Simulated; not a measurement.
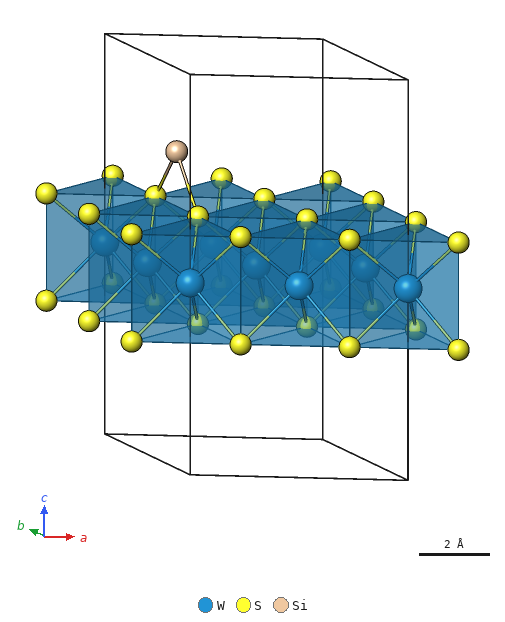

Fig. 1: The input geometry (polyhedral view of the cell of the calculation, with the vacuum cut short, seen slightly off an axis; polyhedra are completed across the faces of the cell).

## Geometry relaxation of W4SiS8 (part 1 of 3)

W4SiS8 (slab, 13 atoms in the cell), computed with DFT PBE+D3(BJ), scalar-relativistic, plane waves, PAW, PAW set soft_1, spin-polarised.

The input holds or restrains some coordinates.

### The input
```yaml
crystal:
  lattice:
    - [6.3191888688, -1.0e-10, 0.0]
    - [-3.1595944344, 5.4725780917, 0.0]
    - [0.0, 0.0, 18.6518815656]
  atoms:
    - { symbol: W, position: [0.0, 0.0, 0.2989478977] }
    - { symbol: W, position: [0.0, 0.5, 0.2989478977] }
    - { symbol: W, position: [0.5, 0.0, 0.2989478977] }
    - { symbol: W, position: [0.5, 0.5, 0.2989478977] }
    - { symbol: S, position: [0.1666666667, 0.3333333333, 0.3834402197] }
    - { symbol: S, position: [0.1666666667, 0.8333333333, 0.3834402197] }
    - { symbol: S, position: [0.6666666667, 0.3333333333, 0.3834402197] }
    - { symbol: S, position: [0.6666666667, 0.8333333333, 0.3834402197] }
    - { symbol: S, position: [0.1666666667, 0.3333333333, 0.2144555758] }
    - { symbol: S, position: [0.1666666667, 0.8333333333, 0.2144555758] }
    - { symbol: S, position: [0.6666666667, 0.3333333333, 0.2144555758] }
    - { symbol: S, position: [0.6666666667, 0.8333333333, 0.2144555758] }
    - { symbol: Si, position: [0.1666666667, 0.5833333333, 0.4696702659], spin: 2.0 }
basis:
  ecutwfc: 420
kpoints:
  mp_grid: { grid: [6, 6, 1] }
hamiltonian:
  xc: pbe
  pseudopotentials: { kind: paw, paw: { folder: soft_1 } }
  dispersion: d3bj
scf:
  occupations: { method: gaussian, width: 0.05 }
output:
  forces: true
  eigenvalues: true
  populations: true
magnetization:
  spin_polarized: true
relax:
  adjacent_minimum: "off"
  f_tol: 0.025
  max_steps: 16
  constraints:
    - { sites: [0, 1, 2, 3, 4, 5, 6, 7, 8, 9, 10, 11] }
    - { sites: [12], fix: xy }
efield:
  axis: 3
  dipole_correction: true
  ramp_width: 0.04
```

Machine: 4 threads of Arm Neoverse V2, 24 GiB of memory available, shared host.

Run as:
```bash
dft run input.yaml --threads 4 --pin off --max-ram 12288MiB --backend cpu --events-out ev --progress --plain --runs-dir out
```

### Output
```
Engine: dft, aarch64-unknown-linux-gnu
Pseudopotentials: kind: paw
Pseudopotential: W, paw, valence charge 14, recommended cutoff 420 eV (normal), [file]
Pseudopotential: S, paw, valence charge 6, recommended cutoff 420 eV (normal), [file]
Pseudopotential: Si, paw, valence charge 4, recommended cutoff 420 eV (normal), [file]
Functional definition: PBE
  parameter kappa = 0.804
  parameter beta = 0.06672455060314922
  exchange = pbe_x(kappa = kappa, mu = beta*pi^2/3)
  correlation = pbe_c(beta = beta)
Crystal: 13 atoms, lattice volume = 645.024 Å³
Basis set: ecut = 420 eV, 12639 PW (Γ), exchange–correlation on 90×90×250 points (8 copies of the dense FFT grid, shifted against one another)
Bands: 68, of which v1, the nominal top of the filled ones, is band 54 counted from 1 (53 counted from 0)
Symmetry: 2 space group operations
k-points: 13 of 36 (time reversal used)
Non-local potential: W, projectors of the file, l = 0: 3, l = 1: 2, l = 2: 2, l = 3: 1
Non-local potential: S, projectors of the file, l = 0: 2, l = 1: 2, l = 2: 1
Non-local potential: Si, projectors of the file, l = 0: 2, l = 1: 2, l = 2: 1
PAW form: soft (Blöchl's): semilocal exchange-correlation on the pseudo side does not see the compensation charge
PAW one-centre angular grid: W, 590 points (default); XC on 64 Gauss nodes
PAW one-centre angular grid: S, 110 points (default); XC on 64 Gauss nodes
PAW one-centre angular grid: Si, 110 points (default); XC on 64 Gauss nodes
Initial density: superposition of atomic densities (neutral atoms: chi_scale 0, normalization atom)
Starting moments: Σ|m| = 2 μB on 1 of 13 sites
Initial wavefunctions: pseudopotential atomic-orbital guess
Functional: x = pbe(κ = 0.804, μ = 0.2195149727645171), c = pbe(β = 0.06672455060314922)
SCF iter   1: F=—  HF=-49407.551792 eV  |F-HF|=—  |Δ(HF+E_count)|=         —  Δρ=1.36e-2 (↑1.36e-2 ↓1.36e-2)  dr2=5.80e0  dr2_m=9.26e-2  M=1.178 μB ∫|m|=1.237 μB  β_m=0.73  ethr=3.10e-3  p=0.000 e·Å  D=4.37e-7 V/Å  ΔV_dip=-0.00 eV  dr2_dipole=1.89e-1  V_vac-E_F(+/−)=4.90/4.90 eV  ⟨swp⟩=9.7  Hψ=9983  notcnv=0
Mixer restart at iter 1: flushing history
efield: sawtooth ramp at fractional position 0.8221 (placed from the atoms, in the widest stretch of the axis that holds none; the zero of the levels goes with the place), width 0.0400; the density the first Hamiltonian is built on has a dipole p = 0.000 e·Å; the dipole correction subtracts the counter field D = 4.37e-7 V/Å, which shifts the + side's vacuum level by -0.00 eV against the − side's; the planar-averaged density in the ramp window peaks in size at 3.5e-7 e/Å³
preconditioner: auto → LDOS  [metal: Δε(μ)=0.025 eV  Ē_g=8.698 eV  σ=0.050 eV  W_gap=0.27  n_scr=84 (ndim 8)  ℏωp=12.7 eV  f_vac=0.595  D(μ)=6.00/eV (n_scr^D=24)]
spin=Collinear: LDOS preconditioning applied to the charge; magnetization (m = ρ↑ − ρ↓) channel mixes plain (no charge-response kernel on spin).
SCF iter   2: F=—  HF=-49406.651703 eV  |F-HF|=—  |Δ(HF+E_count)|=   9.00e-1  Δρ=8.41e-3 (↑8.41e-3 ↓8.23e-3)  dr2=2.05e0  dr2_m=1.87e-2  M=0.950 μB ∫|m|=1.026 μB  β_m=1.00  ethr=3.10e-3  p=-0.043 e·Å  D=-1.20e-2 V/Å  ΔV_dip=0.22 eV  dr2_dipole=1.32e-1  V_vac-E_F(+/−)=4.69/4.46 eV  ⟨swp⟩=2.6  Hψ=3024  notcnv=0  defer=157  κ⁻¹=1.0e0(r=1)
preconditioner: auto → Resta (q_TF=auto, 2.026 Å⁻¹)  ε∞=3.2  [insulator: Δε(μ)=0.055 eV  Ē_g=8.562 eV  σ=0.050 eV  W_gap=0.52  n_scr=84 (ndim 8)  ℏωp=12.7 eV  f_vac=0.597  D(μ)=4.40/eV (n_scr^D=6)  ε∞_Penn≈3.2  vacuum switching on, ρ_ref=5.3e-3 e/Å³]
spin=Collinear: Resta preconditioning applied to the charge; magnetization (m = ρ↑ − ρ↓) channel mixes plain (no charge-response kernel on spin).
density mixer auto → broyden: gapped, with many states about μ (density of states about μ 0.84 of a free-electron gas's, 84 screened modes)
SCF iter   3: F=—  HF=-49406.323696 eV  |F-HF|=—  |Δ(HF+E_count)|=   3.28e-1  Δρ=3.40e-3 (↑3.34e-3 ↓3.40e-3)  dr2=2.17e-1  dr2_m=1.44e-3  M=0.552 μB ∫|m|=0.649 μB  β_m=1.00  ethr=1.90e-3  p=-0.008 e·Å  D=-2.29e-3 V/Å  ΔV_dip=0.04 eV  dr2_dipole=1.11e-4  V_vac-E_F(+/−)=4.18/4.14 eV  ⟨swp⟩=3.3  Hψ=3130  notcnv=0  defer=157  κ⁻¹=3.8e-2(r=2)
SCF iter   4: F=—  HF=-49406.421432 eV  |F-HF|=—  |Δ(HF+E_count)|=         —  Δρ=2.67e-3 (↑2.60e-3 ↓2.67e-3)  dr2=1.04e-1  dr2_m=6.44e-3  M=0.205 μB ∫|m|=0.376 μB  β_m=0.45  ethr=2.01e-4  p=-0.000 e·Å  D=-1.09e-4 V/Å  ΔV_dip=0.00 eV  dr2_dipole=1.18e-3  V_vac-E_F(+/−)=4.14/4.14 eV  ⟨swp⟩=2.6  Hψ=3038  notcnv=0  defer=147  κ⁻¹=3.8e-2(r=2)
SCF iter   5: F=—  HF=-49406.389564 eV  |F-HF|=—  |Δ(HF+E_count)|=   3.19e-2  Δρ=1.80e-3 (↑1.67e-3 ↓1.80e-3)  dr2=4.75e-2  dr2_m=2.69e-3  M=0.166 μB ∫|m|=0.340 μB  β_m=0.67  ethr=9.62e-5  p=0.011 e·Å  D=3.08e-3 V/Å  ΔV_dip=-0.06 eV  dr2_dipole=2.58e-4  V_vac-E_F(+/−)=4.07/4.13 eV  ⟨swp⟩=2.0  Hψ=2049  notcnv=0  defer=148  κ⁻¹=3.9e-3(r=3)
SCF iter   6: F=—  HF=-49406.368126 eV  |F-HF|=—  |Δ(HF+E_count)|=   2.14e-2  Δρ=5.18e-4 (↑3.69e-4 ↓5.18e-4)  dr2=6.41e-3  dr2_m=2.44e-4  M=0.100 μB ∫|m|=0.253 μB  β_m=0.64  ethr=4.40e-5  p=0.024 e·Å  D=6.76e-3 V/Å  ΔV_dip=-0.13 eV  dr2_dipole=1.15e-4  V_vac-E_F(+/−)=3.98/4.10 eV  ⟨swp⟩=2.0  Hψ=2771  notcnv=0  defer=148  κ⁻¹=4.1e-4(r=4)
SCF iter   7: F=—  HF=-49406.366723 eV  |F-HF|=—  |Δ(HF+E_count)|=   1.40e-3  Δρ=2.68e-4 (↑1.93e-4 ↓2.68e-4)  dr2=1.49e-3  dr2_m=8.61e-5  M=0.092 μB ∫|m|=0.211 μB  β_m=0.85  ethr=5.94e-6  p=0.019 e·Å  D=5.41e-3 V/Å  ΔV_dip=-0.10 eV  dr2_dipole=1.08e-5  V_vac-E_F(+/−)=3.98/4.08 eV  ⟨swp⟩=2.5  Hψ=2658  notcnv=0  defer=148  κ⁻¹=3.1e-4(r=5)
SCF iter   8: F=—  HF=-49406.366379 eV  |F-HF|=—  |Δ(HF+E_count)|=   3.44e-4  Δρ=1.46e-4 (↑1.31e-4 ↓1.46e-4)  dr2=4.07e-4  dr2_m=2.74e-5  M=0.097 μB ∫|m|=0.185 μB  β_m=1.00  ethr=1.38e-6  p=0.018 e·Å  D=5.06e-3 V/Å  ΔV_dip=-0.09 eV  dr2_dipole=3.57e-5  V_vac-E_F(+/−)=3.98/4.07 eV  ⟨swp⟩=2.8  Hψ=3062  notcnv=0  defer=148  κ⁻¹=8.8e-5(r=6)
SCF iter   9: F=—  HF=-49406.366449 eV  |F-HF|=—  |Δ(HF+E_count)|=   6.95e-5  Δρ=7.98e-5 (↑7.65e-5 ↓7.98e-5)  dr2=1.41e-4  dr2_m=4.49e-6  M=0.106 μB ∫|m|=0.179 μB  β_m=1.00  ethr=3.77e-7  p=0.021 e·Å  D=5.78e-3 V/Å  ΔV_dip=-0.11 eV  dr2_dipole=1.03e-5  V_vac-E_F(+/−)=3.96/4.07 eV  ⟨swp⟩=2.2  Hψ=2650  notcnv=0  defer=148  κ⁻¹=2.6e-5(r=7)
SCF iter  10: F=—  HF=-49406.366434 eV  |F-HF|=—  |Δ(HF+E_count)|=   1.42e-5  Δρ=4.28e-5 (↑3.17e-5 ↓4.28e-5)  dr2=2.55e-5  dr2_m=2.77e-6  M=0.113 μB ∫|m|=0.181 μB  β_m=1.00  ethr=1.31e-7  p=0.023 e·Å  D=6.31e-3 V/Å  ΔV_dip=-0.12 eV  dr2_dipole=7.92e-7  V_vac-E_F(+/−)=3.95/4.07 eV  ⟨swp⟩=2.6  Hψ=2749  notcnv=0  defer=148  κ⁻¹=8.9e-6(r=8)
SCF iter  11: F=—  HF=-49406.366450 eV  |F-HF|=—  |Δ(HF+E_count)|=   1.54e-5  Δρ=3.72e-5 (↑2.58e-5 ↓3.72e-5)  dr2=1.12e-5  dr2_m=3.55e-6  M=0.116 μB ∫|m|=0.188 μB  β_m=1.00  ethr=2.36e-8  p=0.023 e·Å  D=6.46e-3 V/Å  ΔV_dip=-0.12 eV  dr2_dipole=5.70e-7  V_vac-E_F(+/−)=3.95/4.07 eV  ⟨swp⟩=3.0  Hψ=3140  notcnv=0  defer=148  κ⁻¹=1.8e-6(r=8)
SCF iter  12: F=—  HF=-49406.366481 eV  |F-HF|=—  |Δ(HF+E_count)|=   3.06e-5  Δρ=2.83e-5 (↑2.03e-5 ↓2.83e-5)  dr2=6.32e-6  dr2_m=2.39e-6  M=0.120 μB ∫|m|=0.202 μB  β_m=1.00  ethr=1.04e-8  p=0.023 e·Å  D=6.58e-3 V/Å  ΔV_dip=-0.12 eV  dr2_dipole=4.97e-7  V_vac-E_F(+/−)=3.94/4.07 eV  ⟨swp⟩=3.6  Hψ=3593  notcnv=0  defer=148  κ⁻¹=2.3e-5(r=8)
SCF iter  13: F=—  HF=-49406.366482 eV  |F-HF|=—  |Δ(HF+E_count)|=   1.58e-6  Δρ=1.47e-5 (↑1.43e-5 ↓1.47e-5)  dr2=2.72e-6  dr2_m=6.61e-7  M=0.126 μB ∫|m|=0.217 μB  β_m=1.00  ethr=5.85e-9  p=0.024 e·Å  D=6.67e-3 V/Å  ΔV_dip=-0.12 eV  dr2_dipole=1.05e-7  V_vac-E_F(+/−)=3.94/4.07 eV  ⟨swp⟩=4.0  Hψ=4315  notcnv=0  defer=148  κ⁻¹=1.3e-5(r=8)
SCF iter  14: F=—  HF=-49406.366463 eV  |F-HF|=—  |Δ(HF+E_count)|=   1.93e-5  Δρ=6.25e-6 (↑6.25e-6 ↓5.33e-6)  dr2=7.31e-7  dr2_m=2.15e-8  M=0.129 μB ∫|m|=0.223 μB  β_m=1.00  ethr=2.52e-9  p=0.024 e·Å  D=6.71e-3 V/Å  ΔV_dip=-0.13 eV  dr2_dipole=8.42e-9  V_vac-E_F(+/−)=3.94/4.07 eV  ⟨swp⟩=4.0  Hψ=3709  notcnv=0  defer=148  κ⁻¹=7.6e-5(r=8)
SCF iter  15: F=—  HF=-49406.366456 eV  |F-HF|=—  |Δ(HF+E_count)|=   6.54e-6  Δρ=9.88e-6 (↑7.03e-6 ↓9.88e-6)  dr2=7.49e-7  dr2_m=3.87e-7  M=0.128 μB ∫|m|=0.222 μB  β_m=1.00  ethr=6.77e-10  p=0.024 e·Å  D=6.72e-3 V/Å  ΔV_dip=-0.13 eV  dr2_dipole=1.30e-7  V_vac-E_F(+/−)=3.94/4.07 eV  ⟨swp⟩=13.4  Hψ=7426  notcnv=0  κ⁻¹=6.8e-5(r=8)
SCF iter  16: F=—  HF=-49406.366461 eV  |F-HF|=—  |Δ(HF+E_count)|=   4.20e-6  Δρ=5.20e-6 (↑3.86e-6 ↓5.20e-6)  dr2=1.93e-7  dr2_m=1.10e-7  M=0.125 μB ∫|m|=0.217 μB  β_m=1.00  ethr=6.77e-10  p=0.024 e·Å  D=6.70e-3 V/Å  ΔV_dip=-0.12 eV  dr2_dipole=2.55e-8  V_vac-E_F(+/−)=3.94/4.07 eV  ⟨swp⟩=7.1  Hψ=7263  notcnv=0  κ⁻¹=1.2e-4(r=8)
SCF iter  17: F=—  HF=-49406.366462 eV  |F-HF|=—  |Δ(HF+E_count)|=   1.13e-6  Δρ=3.46e-6 (↑2.54e-6 ↓3.46e-6)  dr2=1.09e-7  dr2_m=4.39e-8  M=0.124 μB ∫|m|=0.214 μB  β_m=1.00  ethr=1.79e-10  p=0.024 e·Å  D=6.68e-3 V/Å  ΔV_dip=-0.12 eV  dr2_dipole=1.12e-8  V_vac-E_F(+/−)=3.94/4.07 eV  ⟨swp⟩=2.5  Hψ=7058  notcnv=0  κ⁻¹=1.6e-4(r=8)
SCF iter  18: F=-49406.366462 eV  HF=-49406.366462 eV  |F-HF|=3.34e-8  |Δ(HF+E_count)|=   5.54e-7  Δρ=2.00e-6 (↑1.24e-6 ↓2.00e-6)  dr2=7.19e-8  dr2_m=1.11e-8  M=0.123 μB ∫|m|=0.211 μB  ethr=1.01e-10  p=0.024 e·Å  D=6.67e-3 V/Å  ΔV_dip=-0.12 eV  dr2_dipole=1.25e-8  V_vac-E_F(+/−)=3.94/4.07 eV  ⟨swp⟩=5.6  Hψ=6068  notcnv=0
SCF 1 converged in 18 iterations: F = -49406.366462 eV  dr2 = 7.19e-8
  greatest PAW one-centre occupation: 0.999 electrons in one spin orbital (limit 2), on the W atom at site 1 (counted from 0), in its partial waves of l = 0
relax step   1: F+E_penalty+E_count = -49406.36646218 eV  Δ(F+E_penalty+E_count) = +0.000e0 eV  max|allowed force component| = 7.502e-1 eV/Å  Δτ_max = 0.0000 Å  (18 SCF iters, dr2 threshold 1.56e-5 eV, accepted)
Initial density: handed on by an earlier stage of this run
Starting moments: Σ|m| = 2 μB on 1 of 13 sites; this step starts from the density that it was given
Initial wavefunctions: those handed on with the density
iter 1 solved again at ethr=2.79e-6 eV; its pass at ethr=3.10e-3 eV (dr2=3.02e-3 eV) is discarded
```

Time and hardware: the PBE+D3(BJ) relaxation behind this (13 atoms in its input) took 2.9 min on 4 threads of Arm Neoverse V2. The machine was shared, and the program was a development build.
